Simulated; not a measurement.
## How methods differ on SnSiH6 (SMILES [SiH3][SnH3])

SnSiH6: 8 atoms, total charge 0, spin state singlet. As SMILES, `[SiH3][SnH3]`. The shape was relaxed beforehand at B3LYP/def2-SVP.

```xyz
8

Si   -0.6303    0.1231   -1.1672
Sn    0.6182   -0.1304    1.0895
H    -2.0847    0.3582   -0.9281
H    -0.4734   -1.1149   -1.9858
H    -0.0784    1.2780   -1.9347
H     0.4576    1.2945    2.0421
H     2.2968   -0.4141    0.8333
H    -0.0136   -1.4512    1.9950
```

Quantity: the dissociation energy of the Sn2–Si1 bond into doublet SnH3 and doublet SiH3 (shapes relaxed at B3LYP/def2-SVP, no zero-point term), in eV. The values are calculated.

```csv
level,kind,program,value (eV),CPU time (all runs)
HF/def2-TZVP (core potential),Hartree–Fock,unnamed code,2.08,1 s
PBE/def2-TZVP (core potential),GGA,unnamed code,2.84,2 s
B3LYP/def2-TZVP (core potential),global hybrid,unnamed code,2.75,2.9 s
wB97M-V/def2-TZVP (core potential),range-separated hybrid,unnamed code,2.99,9.8 s
MP2/def2-TZVP (core potential),perturbation theory,unnamed code,2.97,2.3 s
```

Spin-orbit coupling, which can split open shells on such heavy atoms by tenths of an eV, is left out. The values span 2.08 to 2.99 eV. Hartree–Fock misses the correlation of the electron pair that is broken and comes out low. Measured bond enthalpies also hold zero-point and thermal terms, a few tenths of an eV less. In the correlated wave-function rows the outer d shell of Sn is correlated, in sets not made for it. CPU times are rough (shared hosts): they show what a rung costs within a factor of a few.

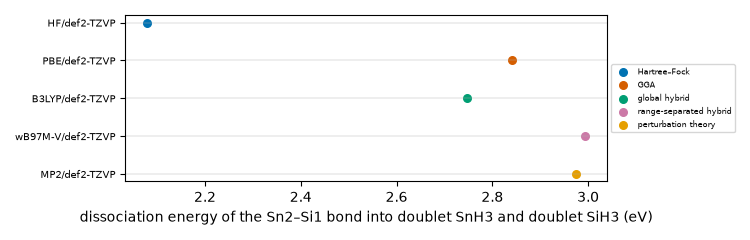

The values of the table, level by level.

Hardware used for the timed runs behind this: one thread of Intel Xeon 6975P-C (Granite Rapids). The machines were shared, and the program was a development build.
